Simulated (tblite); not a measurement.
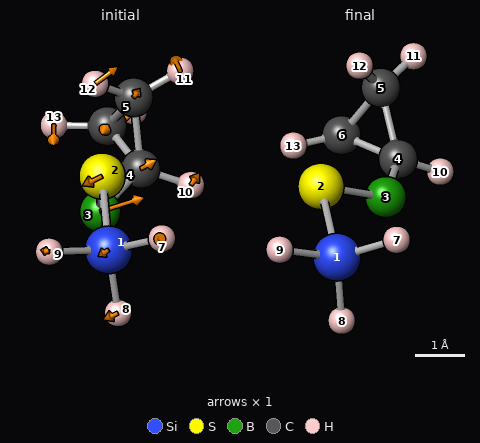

The structure of C₃H₈BSSi (multiplicity 2) before (left) and after (right) a relaxation, at one scale. The orange arrows give the displacements, at their true length.

The picture is a ball-and-stick view, seen from a free direction.

These are results of GFN2-xTB geometry optimisation, gas phase in tblite, not measurements. 

What changed between the two?

Answer. The energy falls by 77.5 kJ/mol in 91 geometry steps. The atom that moves furthest after the best rigid fit is the B atom (1.08 Å). Largest moves by element: B 1.08 Å, H 0.91 Å, S 0.52 Å, C 0.46 Å, Si 0.31 Å. Among the contacts that change: B–S 1.899 → 1.748 Å, B–C 1.607 → 1.537 Å, S–Si 2.141 → 2.174 Å, C–H 1.110 → 1.080 Å. Bond angles that change, for instance: S–B–C 112.4° → 126.7°, B–C–C 111.4° → 120.1°, S–Si–H 110.9° → 102.7°. Among other motions, torsion angles change about B–C by about 75°, S–Si by about 65°, B–S by about 40°. The run took 0.47 s on 1 thread of Arm Neoverse V2, on a shared host.
